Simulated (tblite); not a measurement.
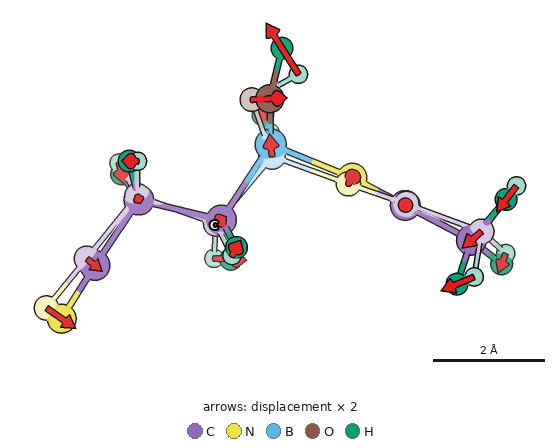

This is a relaxation of C$_{5}$H$_{9}$BN$_{2}$O. The starting structure is drawn faded, the final one solid; red arrows show the displacements, magnified 2 times. The two geometries are superimposed by the best rigid fit.

The picture is a ball-and-stick view, seen face on.

These are results of GFN2-xTB geometry optimisation, gas phase in tblite, not measurements. 

### What happened in the run?

After 115 geometry steps the energy has fallen by 12.1 kcal/mol. The atom that moves furthest after the best rigid fit is an H atom (0.60 Å). Largest moves by element: H 0.60 Å, O 0.44 Å, N 0.34 Å, C 0.25 Å, B 0.23 Å. Near-neighbour distances that change, for instance: B–N 1.502 → 1.590 Å, C–C 1.484 → 1.427 Å, H–O 1.011 → 0.955 Å, B–C 1.592 → 1.639 Å. Among the angles between lasting bonds that change: C–N–B 177.9° → 157.7°, N–B–C 107.8° → 101.1°, O–B–H 111.0° → 117.4°. Groups turn about B–O by about 65°, B–C by about 25°. Cost: 1.2 s on 1 thread of Arm Neoverse N1, on a shared host.
